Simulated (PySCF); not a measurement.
**Excited-state calculation, with input and output: GeH3Cl**

The run: excited-state calculation of GeH3Cl (chlorogermane), SMILES [Cl][GeH3]. Method and program: TDDFT PBE0/def2-SVPD, vertical, gas phase, core orbitals frozen in the response (PySCF 2.14.0).

The geometry comes from this level: GFN2-xTB. It belongs to a series of runs on one base structure; here: PBE0/def2-SVPD; 3 states; aux def2-qzvpp-jkfit.

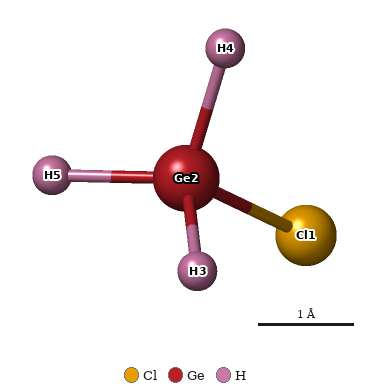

The structure (ball-and-stick view, seen at a tilt; atoms are numbered from 1 in the order of the input). Sticks mark near contacts.

### The input
```
{"job": {"kind": "uv", "xc": "PBE0", "basis": "def2-SVPD", "nstates": 3, "ntriplets": 5, "tda": false, "scf": {"aux": "def2-qzvpp-jkfit"}}, "charge": 0, "multiplicity": 1}
Cl     1.958124    -0.058132     0.107447
Ge    -0.122726     0.004327    -0.010616
H     -0.699419    -0.542118     1.261866
H     -0.557594     1.427212    -0.200826
H     -0.569764    -0.828437    -1.175056
```

The first line tells a small driver script what to run in PySCF; the rest is the geometry in Å.

Hardware: 1 CPU thread, shared host.

Launched with:
```bash
OMP_NUM_THREADS=1 python <driver script> task.json out
```

### Log
```
final grid: 40904 points
cycle   1  E = -2538.1900984181  dE = -5.550e-01  |g| = 4.164e-01  |ddm| = 2.284e+00
cycle   2  E = -2538.1803296135  dE =  9.769e-03  |g| = 4.906e-01  |ddm| = 7.426e-01
cycle   3  E = -2538.2153604605  dE = -3.503e-02  |g| = 1.008e-02  |ddm| = 4.496e-01
cycle   4  E = -2538.2153836232  dE = -2.316e-05  |g| = 6.255e-03  |ddm| = 2.564e-02
cycle   5  E = -2538.2153953132  dE = -1.169e-05  |g| = 6.283e-04  |ddm| = 7.860e-03
cycle   6  E = -2538.2153954132  dE = -1.001e-07  |g| = 1.693e-04  |ddm| = 1.168e-03
cycle   7  E = -2538.2153954197  dE = -6.497e-09  |g| = 4.103e-05  |ddm| = 3.126e-04
cycle   8  E = -2538.2153954203  dE = -5.716e-10  |g| = 2.822e-06  |ddm| = 7.742e-05
converged SCF energy = -2538.2153954203

Static polarisability (au): isotropic 44.224, principal 40.599 40.604 51.469

Singlet excitations
state   eV       nm        f      main configurations
  1   7.1436    173.6   0.01906   H->L 0.96
  2   7.1440    173.6   0.01906   H-1->L 0.96
  3   7.9901    155.2   0.00988   H->L+1 0.96

Triplet excitations (Tamm-Dancoff, eV): 6.6904 6.6908 7.6532 7.6541 8.2188
```

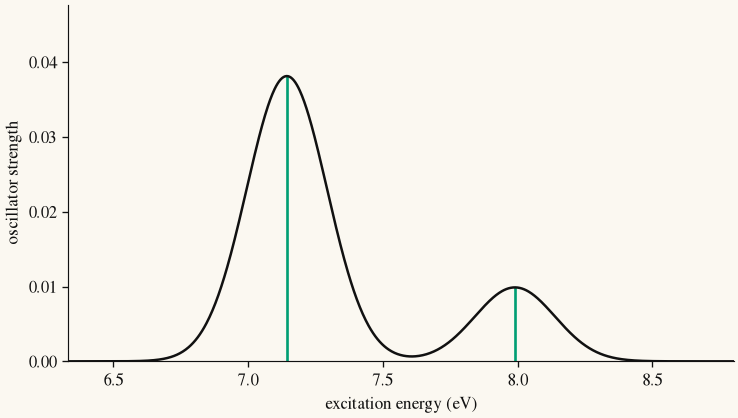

Computed excitations as sticks (degenerate states added up, dark ones marked on the axis), with a Gaussian envelope of 0.35 eV full width at half maximum, scaled to the tallest. Of the 3 states the lowest lies at 7.14 eV (f = 0.019); the strongest line is at 7.14 eV, or 174 nm (f = 0.038, summed over 2 states that lie within 0.004 eV).

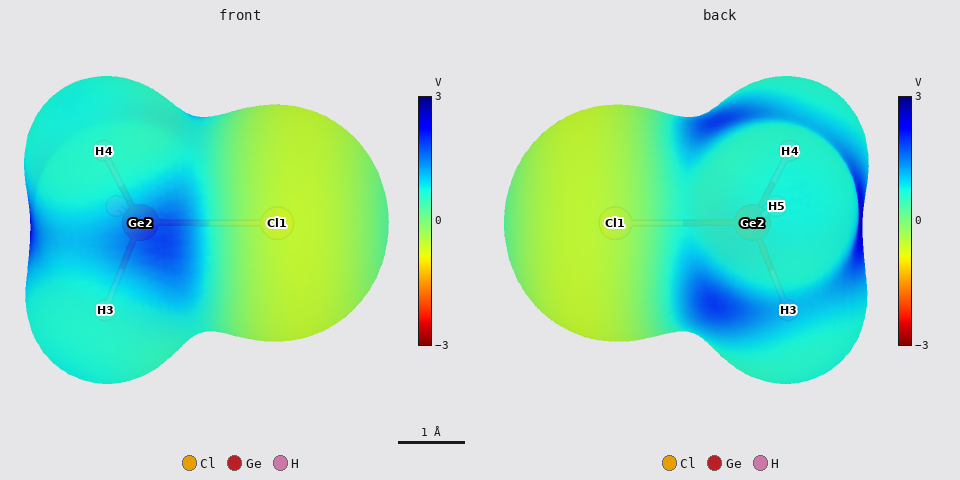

The electrostatic potential painted on the density surface at 0.004 e/bohr³, seen face on and from behind; the colour scale runs from red (negative) to blue (positive). A positive charge is drawn to the negative regions and a negative charge to the positive ones. Its dipole moment is 1.65 D.

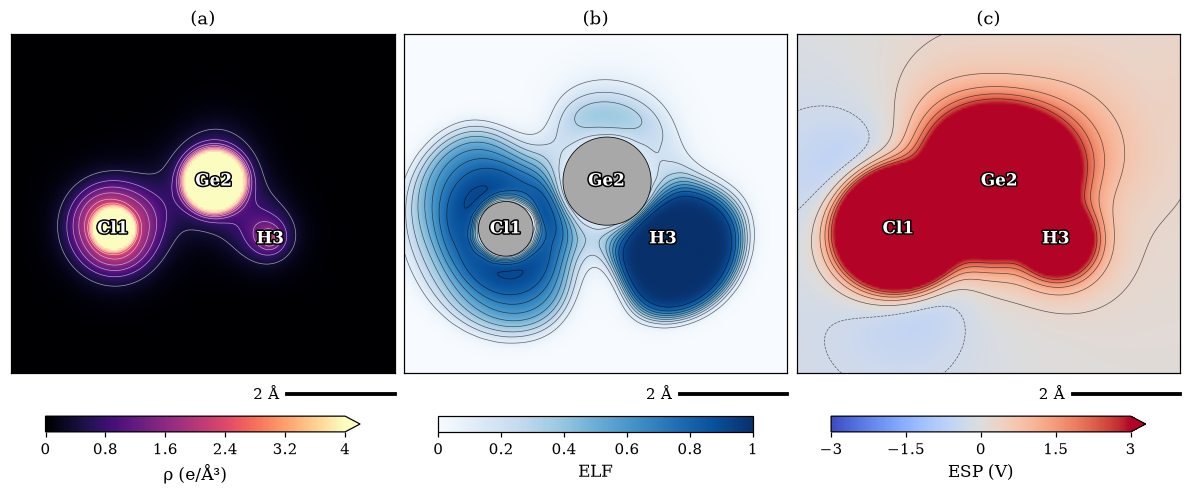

(a) electron density; (b) ELF; (c) molecular electrostatic potential on the plane of atoms Cl1, Ge2 and H3. Grey discs, where drawn, cover atomic cores. The section cuts through Cl, Ge and H sites. Ge–Cl (2.09 Å): ρ is about 0.82 e/Å³ halfway; the ELF peaks at about 0.85 in the valence shell of Cl, 0.8 Å from its nucleus, and is about 0.65 at the midpoint. Ge–H (1.50 Å): ρ is about 1.1 e/Å³ halfway, with its minimum of 0.96 e/Å³ about 0.9 Å from Ge; the ELF climbs to about 1 towards the hydrogen, as it does in any bond to H.

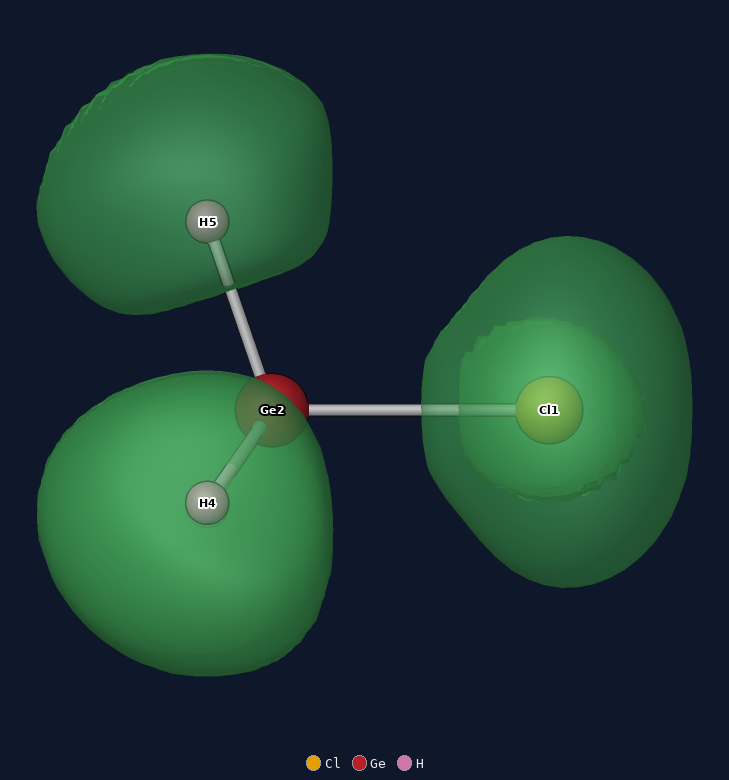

Isosurface of the ELF at 0.75 (green), seen from the side. Only the valence region is drawn (cores and ρ < 0.01 e/Å³ removed). Along the contacts the grid gives the following. Ge–Cl (2.09 Å): the ELF peaks at about 0.85 in the valence shell of Cl, 0.8 Å from its nucleus, and is about 0.65 at the midpoint. Ge–H (1.50 Å): the ELF climbs to about 1 towards the hydrogen.

### Key numbers

| quantity | value |
| --- | --- |
| outcome | converged |
| total energy | −2538.215395 hartree |
| HOMO | −8.92 eV |
| LUMO | −0.32 eV |
| dipole moment | 1.65 D |
| mean polarisability | 44.22 a.u. |
| lowest singlet excitation | 7.14 eV |
| wall time | 4.1 s |
| peak memory | 0.37 GiB |

### Remarks

Settings chosen away from the usual ones: PBE0/def2-SVPD; 3 states; aux def2-qzvpp-jkfit. Spin–orbit coupling is left out, which matters for the heavy atoms.

Hardware used: one thread of Arm Neoverse V1. The machine was shared with other jobs.
